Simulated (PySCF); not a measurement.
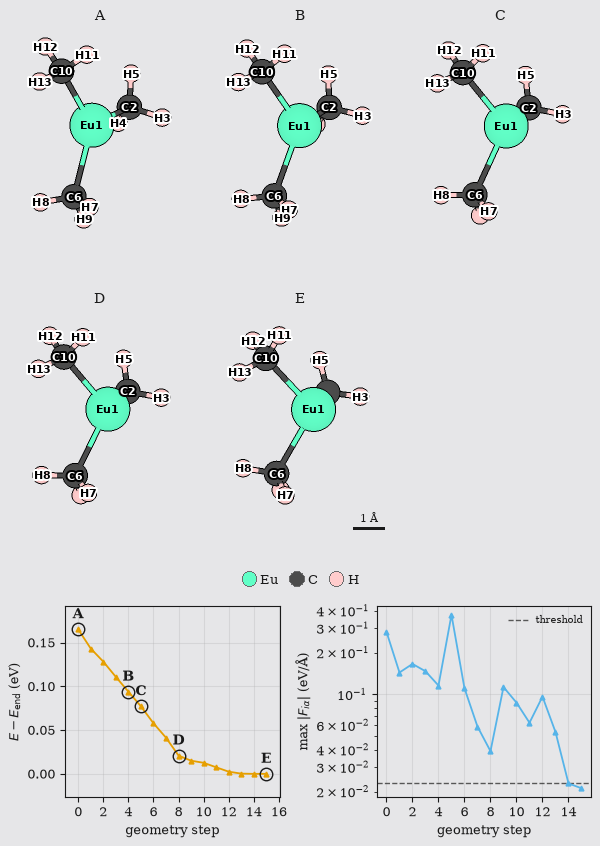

Frames of a relaxation of C₃H₉Eu, marked on the history of the run. A ball-and-stick model, seen from a free direction.

The start is a saddle point found before, displaced along its imaginary mode.

Method: RKS TPSS, Eu lcecp-1-SVP with ECP52, C def2-SVP, H def2-SVP; non-relativistic Hamiltonian with scalar-relativistic core potentials; density fitting (PySCF 2.14.0). Settings: symmetry kept (C3).

Describe the path.

Answer. The largest move after the best rigid fit is that of Eu1, 0.85 Å. By element the largest moves are Eu 0.85 Å, H 0.57 Å, C 0.22 Å. Some distances before and after: Eu1–C10 2.448 → 2.419 Å, C10–H11 1.128 → 1.114 Å, C10–H12 1.124 → 1.113 Å. Bond angles that change, for instance: C2–Eu1–C6 119.7° → 106.2°, Eu1–C10–H11 108.7° → 114.7°, Eu1–C10–H13 116.0° → 111.9°. Over 15 geometry steps the energy falls by 0.165 eV. Largest force component: 0.28 eV/Å at the start, 0.021 eV/Å at the end. From step 0 to 4: Eu1 moves most (0.30 Å), energy −0.071 eV. From step 4 to 5: Eu1 moves most (0.26 Å), energy −0.017 eV. From step 5 to 8: H atoms move most (0.11 Å), energy −0.056 eV. From step 8 to 15: H atoms move most (0.23 Å), energy −0.021 eV.

Timing: the PySCF run behind this (13 atoms in its input) took 2.2 min on 2 threads of Intel Xeon 6975P-C (Granite Rapids). The host was shared with other jobs.
